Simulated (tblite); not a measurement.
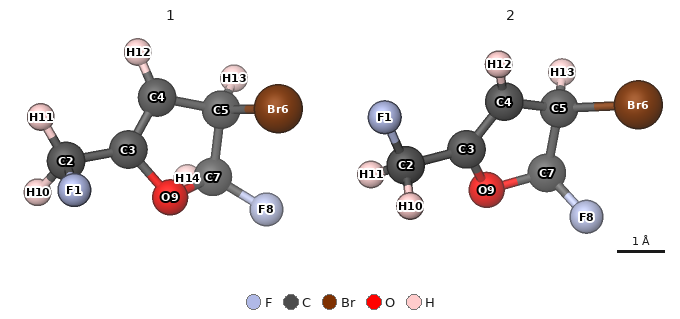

Two geometries of C5H5BrF2O, drawn at one scale. One is the start of a relaxation, the other its converged end. Style: ball-and-stick. Shown at a tilt.

Level of theory: GFN2-xTB geometry optimisation, gas phase in tblite. 

### Which geometry has the lower energy?

Structure 2 is the relaxed one. Over 143 geometry steps the energy falls by 0.768 eV. The atom that moves furthest after the best rigid fit is F1 (1.76 Å). By element the largest moves are F 1.76 Å, H 1.62 Å, O 0.96 Å, Br 0.66 Å, C 0.46 Å. Some distances before and after: C7–O9 1.434 → 1.394 Å, C7–H14 1.130 → 1.097 Å, C5–C7 1.520 → 1.546 Å, C5–Br6 1.941 → 1.962 Å. Bond angles that change, for instance: Br6–C5–H13 114.0° → 104.9°, C4–C3–O9 106.4° → 113.6°, C2–C3–O9 122.3° → 115.2°. Among other motions, torsion angles change about C2–C3 by about 130°, C7–O9 by about 55°, C5–C7 by about 50°.

Run time: the GFN2-xTB geometry optimisation behind this (14 atoms in its input) took 1.8 s of wall time on one thread of Arm Neoverse N1, with a peak memory of 0.18 GiB. The host was shared with other jobs, which can slow a run.
